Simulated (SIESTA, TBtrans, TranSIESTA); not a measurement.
# Ir(111) with the stacking steps -: electron transport, part 2 of 4

A study of how the conductance of Ir(111) with the stacking steps - changes with the level of theory. The current runs along the third cell vector; the first and last atoms are layers of the leads.

SIESTA 5.4.2, TranSIESTA 5.4.2 and TBtrans 5.4.2; PBE, numerical atomic orbitals (DZP), PseudoDojo norm-conserving files converted to PSML; other levels are named step by step (the session's first sound run).

So far. Step 2 (Bulk run of the lead): SIESTA lists orbital radii in bohr. The longest on the lead's atoms, 5.96 bohr, is 3.15 Å, so two such orbitals overlap up to 6.31 Å; the nearest atoms of layers two apart are 9.08 Å apart. The projectors of the pseudopotentials let the Hamiltonian reach a little farther than the overlap. Step 3 (The junction at zero bias, case PBE, DZP): The open region is not held to a fixed charge; it ends 9.3e-4 electron over neutrality, which is small.

### 4. T(E) at 0 V, case PBE, DZP

This step: PBE, numerical atomic orbitals (DZP), PseudoDojo norm-conserving files converted to PSML; open system by non-equilibrium Green functions (TBtrans 5.4.2).

With the Hamiltonian fixed, the transmission follows on an energy grid along the real axis; no further self-consistency is needed.

TBT.fdf reads:

```
TS.Voltage 0 eV
%block TBT.k
  18 0 0 0.0
  0 18 0 0.0
  0 0 1 0.0
%endblock TBT.k
%block TBT.Contour.line
  from -1.02 eV to 1.02 eV
  delta 0.04 eV
  method mid-rule
%endblock TBT.Contour.line
TBT.T.Bulk true
TBT.DOS.Gf true
TBT.T.Eig 0
TBT.Elecs.Eta 0.0001 eV
%include DEV.fdf
```

Run with:

```bash
$ OMP_NUM_THREADS=1 mpirun -n 4 tbtrans TBT.fdf > dzp.tbt0.out
```

The log of the run:

```text
[set-up: chosen lines alone; mixer, timer, moment and ruler lines and repeats of a warning are left out throughout]
                           *  WELCOME TO TBtrans  *
reinit: Reading from file TBT.fdf
reinit: System Label: DEV
tbt: Number of transport k-points = 164
tbt: Electronic temperature (reference)             =  300.0000 K
tbt: No applied bias
tbt:           >> Electrodes <<
tbt: >> Left
tbt:   Chemical shift                               =    0.000000 eV
tbt:   Electronic temperature                       =  300.000000 K
tbt:   Electrode self-energy imaginary Eta          =  0.1000E-03 eV
tbt: >> Right
tbt:   Chemical shift                               =    0.000000 eV
tbt:   Electronic temperature                       =  300.000000 K
tbt:   Electrode self-energy imaginary Eta          =  0.1000E-03 eV
ts:              >> TBtrans contour <<
 Left principal cell is perfect!
 Right principal cell is perfect!
Region (8): [A]-device
  [ 4 -- 11 ]
  [ 1 -- 3 ]
  [ 4 -- 5 ]
  [ 12 -- 14 ]
  [ 10 -- 11 ]
Region (5): [TRI] device region
tbt: [memory] sum of electrode and sparse: 7.843 MB
tbt: Estimated file size of DEV.TBT.nc: 8.592 MB
[...]
Currents (ensure entire Fermi function window):
Left -> Right, V [V] / I [A]:  0.00000     V /  0.00000     A
Left -> Right, V [V] / P [W]:  0.00000     V /  0.00000     W
```

Elapsed: 48 s, on 4 MPI ranks of Arm Neoverse V2, shared host; peak memory 0.19 GiB.

This step gave:

| Quantity | Value |
| --- | --- |
| transmission at the Fermi level | 1.368 |
| open channels of the lead | 1.690 |
| conductance | 1.352 G₀ |
| conductance per area | 1.62e15 S/m² |
| thermopower | -4.400 μV/K |

One spin. Transmission against energy, zero at the Fermi level:

```csv
energy (eV),transmission
-1.000,0.991
-0.880,1.08
-0.760,1.15
-0.640,1.20
-0.560,1.20
-0.520,1.15
-0.400,1.19
-0.280,1.13
-0.160,1.14
-0.040,1.32
0.000,1.37
0.040,1.38
0.160,1.46
0.280,1.44
0.400,1.55
0.440,1.61
0.520,1.48
0.640,1.48
0.760,1.30
0.880,1.05
1.000,0.796
```

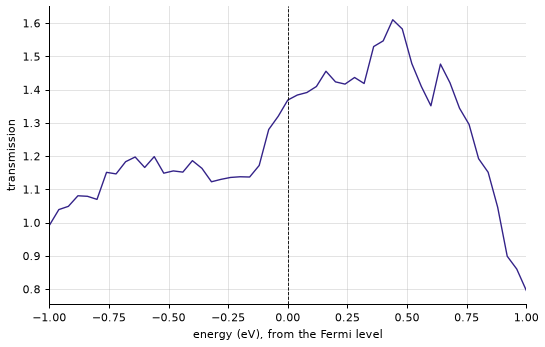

Transmission, plotted against energy.

At the mean Fermi level; k in fractions of b1, b2. Transmission by k, the first 40 of 164 rows:

```csv
k1,k2,weight,t
-0.4444,5.81e-17,0.006173,1.613
-0.3889,3.98e-17,0.006173,0.992
-0.3333,2.59e-17,0.006173,1.952
-0.2778,4.51e-17,0.006173,1.973
-0.2222,2.90e-17,0.006173,1.961
-0.1667,1.29e-17,0.006173,1.927
-0.1111,1.45e-17,0.006173,1.847
-0.05556,7.26e-18,0.006173,1.685
0,0,0.003086,1.415
0.5,-7.20e-17,0.003086,1.63
-0.4444,0.05556,0.006173,1.384
-0.3889,0.05556,0.006173,0.9413
-0.3333,0.05556,0.006173,2.755
-0.2778,0.05556,0.006173,1.806
-0.2222,0.05556,0.006173,1.948
-0.1667,0.05556,0.006173,1.932
-0.1111,0.05556,0.006173,1.894
-0.05556,0.05556,0.006173,1.814
0,0.05556,0.006173,1.685
0.05556,0.05556,0.006173,1.685
0.1111,0.05556,0.006173,1.814
0.1667,0.05556,0.006173,1.894
0.2222,0.05556,0.006173,1.932
0.2778,0.05556,0.006173,1.948
0.3333,0.05556,0.006173,1.806
0.3889,0.05556,0.006173,2.755
0.4444,0.05556,0.006173,0.9413
0.5,0.05556,0.006173,1.384
-0.4444,0.1111,0.006173,0.991
-0.3889,0.1111,0.006173,1.238
-0.3333,0.1111,0.006173,1.157
-0.2778,0.1111,0.006173,1.507
-0.2222,0.1111,0.006173,1.265
-0.1667,0.1111,0.006173,1.904
-0.1111,0.1111,0.006173,1.909
-0.05556,0.1111,0.006173,1.894
0,0.1111,0.006173,1.847
0.05556,0.1111,0.006173,1.814
0.1111,0.1111,0.006173,1.847
0.1667,0.1111,0.006173,1.894
```

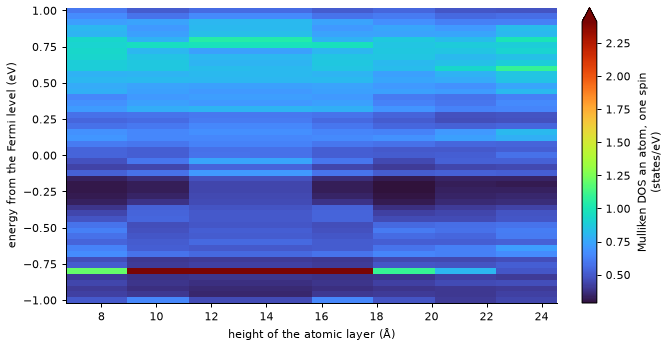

Mulliken DOS an atom, one spin over height of the atomic layer and energy from the Fermi level.

One spin. Open channels of the lead against energy, zero at the Fermi level:

```csv
energy (eV),open channels of the lead
-1.000,1.54
-0.920,1.48
-0.800,1.50
-0.720,1.54
-0.600,1.63
-0.520,1.63
-0.400,1.56
-0.320,1.47
-0.200,1.45
-0.120,1.45
0.000,1.69
0.120,1.75
0.200,1.78
0.320,1.71
0.400,1.86
0.480,1.99
0.600,1.97
0.720,1.91
0.800,1.75
0.880,1.56
1.000,1.16
```

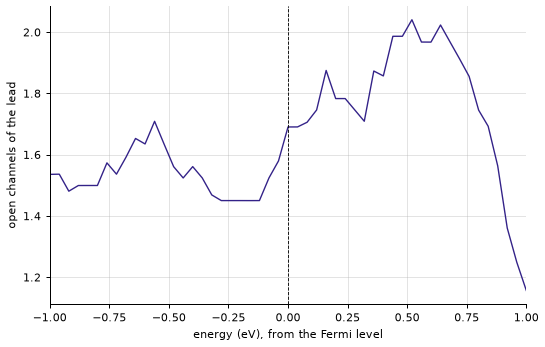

Open channels of the lead against energy.

One spin; device region. The density of states, device by energy, zero at the Fermi level; read off at these points:

```csv
energy (eV),"density of states, device (states/eV)"
-1.000,4.04
-0.840,3.15
-0.800,17.4
-0.680,4.85
-0.520,4.38
-0.400,3.84
-0.240,2.80
-0.080,3.67
0.000,4.31
0.080,4.69
0.120,5.48
0.240,4.30
0.400,5.31
0.520,6.41
0.680,6.73
0.760,7.43
0.840,6.23
1.000,4.23
```

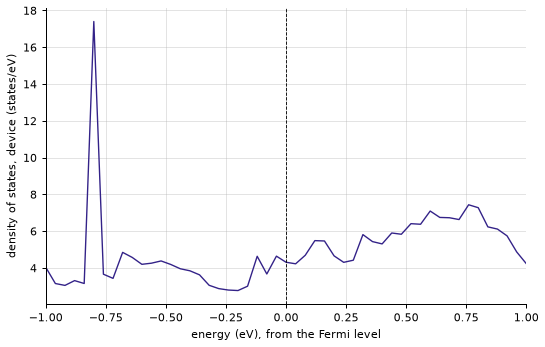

Density of states, device against energy.

The conductance is 1.35 G0. By hand: With G0 = 2e²/h = 77.48 µS, G = 1.35 × 77.48 µS = 105 µS, a resistance of 9.54 kΩ a cell. Mott's formula S = −(π²k²T/3e) d ln T/dE has the factor 7.33 µV/K × eV at 300 K; T(−0.05 eV) = 1.310 and T(+0.05 eV) = 1.385 give a slope of 0.561 per eV and S ≈ -4.11 µV/K, against -4.40 from the full integral. Per area that is a resistance of 6.2e-4 Ω µm², or 0.112 fΩ m² once the contact resistance of the lead's 1.650 channels (thermal mean) is taken off.

### 5. The junction at zero bias, case basis SZ

This step: PBE, numerical atomic orbitals (SZ), PseudoDojo norm-conserving files converted to PSML; open system by non-equilibrium Green functions (TranSIESTA 5.4.2).

Changed here: basis SZ. A smaller basis is cheaper as a rule and a larger one more complete; the conductance shows what that is worth. The electrode was run again at this level first.

DEV.fdf reads:

```
SystemLabel DEV
NumberOfAtoms 14
NumberOfSpecies 1
%block ChemicalSpeciesLabel
  1 77 Ir
%endblock ChemicalSpeciesLabel
LatticeConstant 1.0 Ang
%block LatticeVectors
  2.736503 0.000000 0.000000
  1.368252 2.369881 0.000000
  0.000000 0.000000 31.280838
%endblock LatticeVectors
AtomicCoordinatesFormat Ang
%block AtomicCoordinatesAndAtomicSpecies
  0.000000 0.000000 1.117173 1
  1.368252 0.789960 3.351518 1
  2.736503 1.579921 5.585864 1
  0.000000 0.000000 7.820209 1
  1.368252 0.789960 10.054555 1
  2.736503 1.579921 12.288900 1
  1.368252 0.789960 14.523246 1
  2.736503 1.579921 16.757592 1
  0.000000 0.000000 18.991937 1
  1.368252 0.789960 21.226283 1
  2.736503 1.579921 23.460628 1
  0.000000 0.000000 25.694974 1
  1.368252 0.789960 27.929319 1
  2.736503 1.579921 30.163665 1
%endblock AtomicCoordinatesAndAtomicSpecies
XC.Functional GGA
XC.Authors PBE
PAO.BasisSize SZ
PAO.EnergyShift 0.01 Ry
PAO.SplitNorm 0.15
Mesh.Cutoff 300 Ry
ElectronicTemperature 300 K
Spin non-polarized
MaxSCFIterations 200
SCF.MustConverge true
SCF.DM.Tolerance 0.002
SCF.H.Tolerance 0.03 eV
TS.SCF.DM.Tolerance 0.0001
TS.SCF.H.Tolerance 2.205e-04 Ry
SCF.Mixer.Method Pulay
SCF.Mixer.Weight 0.05
SCF.Mixer.History 10
WriteMullikenPop 1
%block kgrid.MonkhorstPack
  10 0 0 0.0
  0 10 0 0.0
  0 0 2 0.0
%endblock kgrid.MonkhorstPack
%block TS.Elecs
  Left
  Right
%endblock TS.Elecs
%block TS.Elec.Left
  HS ELEC.TSHS
  DM-init bulk
  chemical-potential Left
  semi-inf-direction -A3
  electrode-position 1
  bulk true
  Eta 0.0001 eV
  Out-of-core true
  tbt.Out-of-core false
%endblock TS.Elec.Left
%block TS.Elec.Right
  HS ELEC.TSHS
  DM-init bulk
  chemical-potential Right
  semi-inf-direction +A3
  electrode-position end -1
  bulk true
  Eta 0.0001 eV
  Out-of-core true
  tbt.Out-of-core false
%endblock TS.Elec.Right
%block TS.ChemPots
  Left
  Right
%endblock TS.ChemPots
%block TS.ChemPot.Left
  mu V/2
  contour.eq
    begin
      C-Left
      T-Left
    end
%endblock TS.ChemPot.Left
%block TS.Contour.C-Left
  part circle
  from -120.0 eV + V/2 to -10 kT + V/2
  points 40
  method g-legendre
%endblock TS.Contour.C-Left
%block TS.Contour.T-Left
  part tail
  from prev to inf
  points 10
  method g-fermi
%endblock TS.Contour.T-Left
%block TS.ChemPot.Right
  mu -V/2
  contour.eq
    begin
      C-Right
      T-Right
    end
%endblock TS.ChemPot.Right
%block TS.Contour.C-Right
  part circle
  from -120.0 eV - V/2 to -10 kT - V/2
  points 40
  method g-legendre
%endblock TS.Contour.C-Right
%block TS.Contour.T-Right
  part tail
  from prev to inf
  points 10
  method g-fermi
%endblock TS.Contour.T-Right
TS.Elecs.Neglect.Principal true
TS.Contours.Eq.Pole 2.5 eV
%block TS.Contours.nEq
  neq
%endblock TS.Contours.nEq
%block TS.Contour.nEq.neq
  part line
  from -|V|/2 - 5 kT to |V|/2 + 5 kT
  delta 0.02 eV
  method mid-rule
%endblock TS.Contour.nEq.neq
Diag.ParallelOverK true
SaveElectrostaticPotential true
DM.UseSaveDM true
SolutionMethod transiesta
TS.Voltage 0 eV
TS.SCF.dQ.Converge false
TS.Contours.nEq.Eta 0.005 eV
```

Run with:

```bash
$ OMP_NUM_THREADS=1 mpirun -n 4 siesta DEV.fdf > sz.scf0.out
```

The log of the run:

```text
[...]
initatomlists: Number of atoms, orbitals, and projectors:     14   140   448
siesta: k-grid: Number of k-points = 116
ts: Voltage                                         =    0.0000 Volts
Attempting to read DM, EDM from TSDE file... Failed...
Attempting to read DM from file... Failed...
InitMesh: MESH = 30 x 30 x 360 = 324000
[...]
iscf     Eharris(eV)        E_KS(eV)     FreeEng(eV)     dDmax    Ef(eV) dHmax(eV)
[...]
ts-scf:   11   -50418.061272   -50418.012810   -50418.012810  0.000721  3.735617  0.037576
[...]
ts-scf:   13   -50418.007844   -50418.014701   -50418.014701  0.000109  3.735617  0.001032
ts-q:   135.773    50.773     0.227    50.773     0.227 -0.378E-03
ts-scf:   14   -50418.014651   -50418.014678   -50418.014678  0.000010  3.735617  0.000511
[...]
SCF Convergence by DM+H criterion
max |DM_out - DM_in|         :     0.0000100283
max |H_out - H_in|      (eV) :     0.0005110025
     Q(TS) - Q(dev)          :    -0.0003778941
SCF cycle converged after 14 iterations
Total charge                  [Q]  :    237.99962
Excess charge                [dQ]  : -3.77894E-04
siesta:         Total =  -43713.130032
siesta:         Fermi =       3.735617
Job completed
```

Run time: 24 s. Hardware: 4 MPI ranks; peak memory 0.72 GiB.

The open region is not held to a fixed charge; it ends 3.8e-4 electron under neutrality, which is small.

### 6. Transmission at zero bias, case basis SZ

This step: PBE, numerical atomic orbitals (SZ), PseudoDojo norm-conserving files converted to PSML; open system by non-equilibrium Green functions (TBtrans 5.4.2).

TBT.fdf is that of step 4.

Run with:

```bash
$ OMP_NUM_THREADS=1 mpirun -n 4 tbtrans TBT.fdf > sz.tbt0.out
```

The log of the run:

```text
[set-up: chosen lines alone; mixer, timer, moment and ruler lines and repeats of a warning are left out throughout]
                           *  WELCOME TO TBtrans  *
reinit: Reading from file TBT.fdf
reinit: System Label: DEV
tbt: Number of transport k-points = 164
tbt: Electronic temperature (reference)             =  300.0000 K
tbt: No applied bias
tbt:           >> Electrodes <<
tbt: >> Left
tbt:   Chemical shift                               =    0.000000 eV
tbt:   Electronic temperature                       =  300.000000 K
[...]
tbt:   Electronic temperature                       =  300.000000 K
tbt:   Electrode self-energy imaginary Eta          =  0.1000E-03 eV
ts:              >> TBtrans contour <<
 Left principal cell is perfect!
 Right principal cell is perfect!
Region (8): [A]-device
  [ 4 -- 11 ]
  [ 1 -- 3 ]
  [ 4 -- 5 ]
  [ 12 -- 14 ]
  [ 10 -- 11 ]
Region (5): [TRI] device region
tbt: [memory] sum of electrode and sparse: 1.906 MB
tbt: Estimated file size of DEV.TBT.nc: 4.571 MB
[...]
Currents (ensure entire Fermi function window):
Left -> Right, V [V] / I [A]:  0.00000     V /  0.00000     A
Left -> Right, V [V] / P [W]:  0.00000     V /  0.00000     W
```

Run time: 9.9 s. Hardware: 4 MPI ranks; peak memory 0.18 GiB.

One spin. Table of transmission by energy, zero at the Fermi level:

```csv
energy (eV),transmission
-1.000,1.88
-0.880,1.89
-0.760,1.87
-0.640,1.74
-0.520,1.57
-0.400,1.42
-0.280,1.55
-0.160,1.58
-0.120,1.58
-0.040,1.54
0.000,1.54
0.040,1.50
0.160,1.40
0.280,1.42
0.400,1.22
0.520,0.998
0.640,0.824
0.760,0.664
0.880,0.616
1.000,0.486
```

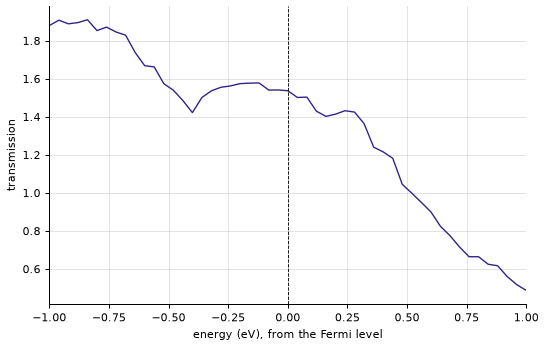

Transmission against energy.

The conductance is 1.53 G0, 13 % over that of the case PBE, DZP. Per area that is a resistance of 5.5e-4 Ω µm², or 0.105 fΩ m² once the contact resistance of the lead's 1.885 channels (thermal mean) is taken off.

### 7. Self-consistent junction, 0 V, case periodic cell

This step: PBE, numerical atomic orbitals (DZP), PseudoDojo norm-conserving files converted to PSML; periodic run of the junction (SIESTA 5.4.2).

Changed here: periodic cell. A periodic run needs no contour and no self-energies in its cycle; at zero bias it agrees with the open one where the leads screen well.

DEV.fdf: that of step 5 with these lines changed.

```diff
@@ -31,3 +31,3 @@
 XC.Authors PBE
-PAO.BasisSize SZ
+PAO.BasisSize DZP
 PAO.EnergyShift 0.01 Ry
@@ -39,6 +39,4 @@
 SCF.MustConverge true
-SCF.DM.Tolerance 0.002
-SCF.H.Tolerance 0.03 eV
-TS.SCF.DM.Tolerance 0.0001
-TS.SCF.H.Tolerance 2.205e-04 Ry
+SCF.DM.Tolerance 0.0001
+SCF.H.Tolerance 0.001 eV
 SCF.Mixer.Method Pulay
@@ -136,5 +134,3 @@
 DM.UseSaveDM true
-SolutionMethod transiesta
-TS.Voltage 0 eV
-TS.SCF.dQ.Converge false
-TS.Contours.nEq.Eta 0.005 eV
+SolutionMethod diagon
+TS.HS.Save true
```

Run with:

```bash
$ OMP_NUM_THREADS=1 mpirun -n 4 siesta DEV.fdf > periodic.scf0.out
```

The log of the run:

```text
[...]
initatomlists: Number of atoms, orbitals, and projectors:     14   266   448
siesta: k-grid: Number of k-points = 116
Attempting to read DM from file... Failed...
InitMesh: MESH = 30 x 30 x 360 = 324000
[...]
iscf     Eharris(eV)        E_KS(eV)     FreeEng(eV)     dDmax    Ef(eV) dHmax(eV)
[...]
scf:   23   -43854.142010   -43854.142008   -43854.170716  0.000053 -1.302340  0.002285
   scf:   24   -43854.142008   -43854.142008   -43854.170716  0.000010 -1.302357  0.001594
   scf:   25   -43854.142010   -43854.142009   -43854.170717  0.000035 -1.302442  0.001089
   scf:   26   -43854.142011   -43854.142010   -43854.170717  0.000023 -1.302494  0.000889
[...]
SCF Convergence by DM+H criterion
max |DM_out - DM_in|         :     0.0000226349
max |H_out - H_in|      (eV) :     0.0008892835
SCF cycle converged after 26 iterations
siesta:         Total =  -43854.142010
siesta:         Fermi =      -1.302494
Job completed
```

It took 69 s on 4 MPI ranks; peak memory 0.94 GiB.

Counted from each run's Fermi level, the end layer's on-site energies lie 0.0053 eV from those of the bulk electrode, a small step on average.

### 8. Transmission at zero bias, case periodic cell

This step: PBE, numerical atomic orbitals (DZP), PseudoDojo norm-conserving files converted to PSML; Hamiltonian of the periodic cell between leads' self-energies (TBtrans 5.4.2).

TBT.fdf: that of step 6 with these lines changed.

```diff
@@ -1,2 +1,3 @@
 TS.Voltage 0 eV
+TBT.HS DEV.TSHS
 %block TBT.k
```

Run with:

```bash
$ OMP_NUM_THREADS=1 mpirun -n 4 tbtrans TBT.fdf > periodic.tbt0.out
```

The log of the run:

```text
[set-up: chosen lines alone; mixer, timer, moment and ruler lines and repeats of a warning are left out throughout]
                           *  WELCOME TO TBtrans  *
reinit: Reading from file TBT.fdf
reinit: System Label: DEV
tbt: Number of transport k-points = 164
tbt: Electronic temperature (reference)             =  300.0000 K
tbt: No applied bias
tbt:           >> Electrodes <<
tbt: >> Left
tbt:   Chemical shift                               =    0.000000 eV
tbt:   Electronic temperature                       =  300.000000 K
[...]
tbt:   Electronic temperature                       =  300.000000 K
tbt:   Electrode self-energy imaginary Eta          =  0.1000E-03 eV
ts:              >> TBtrans contour <<
 Left principal cell is perfect!
 Right principal cell is perfect!
Region (8): [A]-device
  [ 4 -- 11 ]
  [ 1 -- 3 ]
  [ 4 -- 5 ]
  [ 12 -- 14 ]
  [ 10 -- 11 ]
Region (5): [TRI] device region
tbt: [memory] sum of electrode and sparse: 7.843 MB
tbt: Estimated file size of DEV.TBT.nc: 8.592 MB
[...]
Currents (ensure entire Fermi function window):
Left -> Right, V [V] / I [A]:  0.00000     V /  0.00000     A
Left -> Right, V [V] / P [W]:  0.00000     V /  0.00000     W
```

It took 48 s on 4 MPI ranks; peak memory 0.21 GiB.

One spin. Transmission against energy, zero at the Fermi level:

```csv
energy (eV),transmission
-1.000,0.989
-0.840,1.08
-0.680,1.19
-0.560,1.20
-0.520,1.15
-0.400,1.18
-0.240,1.13
-0.080,1.28
0.000,1.37
0.080,1.39
0.240,1.42
0.400,1.55
0.440,1.61
0.520,1.49
0.640,1.48
0.680,1.42
0.840,1.16
1.000,0.803
```

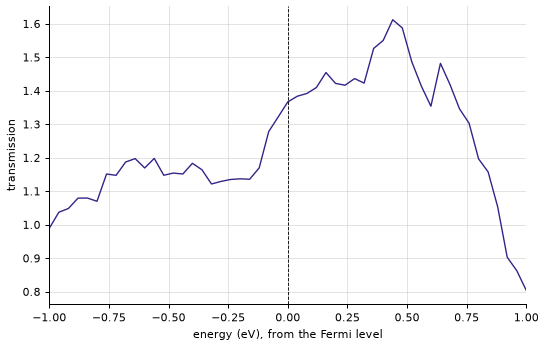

Transmission against energy.

The conductance is 1.35 G0, within 0.5 % of that of the case PBE, DZP. Per area that is a resistance of 6.2e-4 Ω µm², or 0.112 fΩ m² once the contact resistance of the lead's 1.650 channels (thermal mean) is taken off.

### 9. The junction at zero bias, case functional LDA

This step: LDA, numerical atomic orbitals (DZP), PseudoDojo norm-conserving files converted to PSML; open system by non-equilibrium Green functions (TranSIESTA 5.4.2).

Changed here: functional LDA. The functional moves the levels of the channel against the Fermi level. The electrode was run again at this level first.

DEV.fdf: that of step 7 with these lines changed.

```diff
@@ -29,4 +29,4 @@
 %endblock AtomicCoordinatesAndAtomicSpecies
-XC.Functional GGA
-XC.Authors PBE
+XC.Functional LDA
+XC.Authors PW92
 PAO.BasisSize DZP
@@ -39,4 +39,6 @@
 SCF.MustConverge true
-SCF.DM.Tolerance 0.0001
-SCF.H.Tolerance 0.001 eV
+SCF.DM.Tolerance 0.002
+SCF.H.Tolerance 0.03 eV
+TS.SCF.DM.Tolerance 0.0001
+TS.SCF.H.Tolerance 2.205e-04 Ry
 SCF.Mixer.Method Pulay
@@ -134,3 +136,5 @@
 DM.UseSaveDM true
-SolutionMethod diagon
-TS.HS.Save true
+SolutionMethod transiesta
+TS.Voltage 0 eV
+TS.SCF.dQ.Converge false
+TS.Contours.nEq.Eta 0.005 eV
```

Run with:

```bash
$ OMP_NUM_THREADS=1 mpirun -n 4 siesta DEV.fdf > lda.scf0.out
```

The log of the run:

```text
[...]
initatomlists: Number of atoms, orbitals, and projectors:     14   266   448
siesta: k-grid: Number of k-points = 116
ts: Voltage                                         =    0.0000 Volts
Attempting to read DM, EDM from TSDE file... Failed...
Attempting to read DM from file... Failed...
InitMesh: MESH = 30 x 30 x 360 = 324000
[...]
iscf     Eharris(eV)        E_KS(eV)     FreeEng(eV)     dDmax    Ef(eV) dHmax(eV)
[...]
ts-scf:   10   -49963.111017   -49963.110143   -49963.110143  0.000159 -2.565116  0.024818
[...]
ts-scf:   12   -49963.123619   -49963.123743   -49963.123743  0.000121 -2.565116  0.002874
ts-q:   135.425    50.425     0.575    50.425     0.576  0.876E-03
ts-scf:   13   -49963.124503   -49963.124147   -49963.124147  0.000011 -2.565116  0.002939
[...]
SCF Convergence by DM+H criterion
max |DM_out - DM_in|         :     0.0000108712
max |H_out - H_in|      (eV) :     0.0029393408
     Q(TS) - Q(dev)          :     0.0008756615
SCF cycle converged after 13 iterations
Total charge                  [Q]  :    238.00088
Excess charge                [dQ]  :  8.75661E-04
siesta:         Total =  -43778.515795
siesta:         Fermi =      -2.565116
Job completed
```

The job ended after 96 s (4 MPI ranks; peak memory 0.93 GiB).

The open region is not held to a fixed charge; it ends 8.8e-4 electron over neutrality, which is small.

(Continued in part 3 of 4.)

[Logs are printed without paths, hosts, clocks, repeated set-up lines and the standing remarks that a program may print on its own settings, such as how far it seeks lower states.]

[Hosts, paths, dates, database ids (printed as entryN), source tags and the programs' standing remarks are cut or masked in the printed files.]

[The hand estimate by Mott's formula is printed only where it lies within 25 % of the full integral.]
